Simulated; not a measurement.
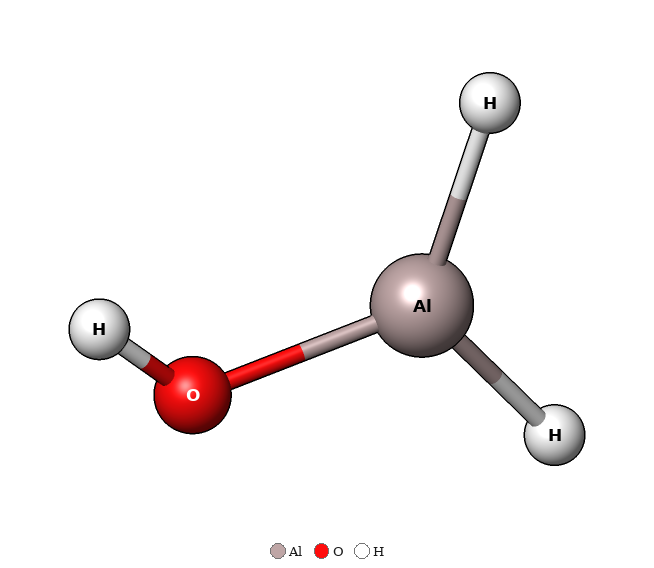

Computed geometry: PBE0-D4/def2-TZVP optimisation. Method: RKS PBE0-D4/def2-TZVP.

Computed properties:

The species is AlH₃O.
- dipole moment: 1.27 D
- harmonic zero-point energy: 70.0 kJ/mol

Cost: the PBE0-D4/def2-TZVP vibrational analysis behind this (5 atoms in its input) needed 9.5 s of wall time on 4 threads of Arm Neoverse V1. The host was shared with other jobs. The program was a development build.
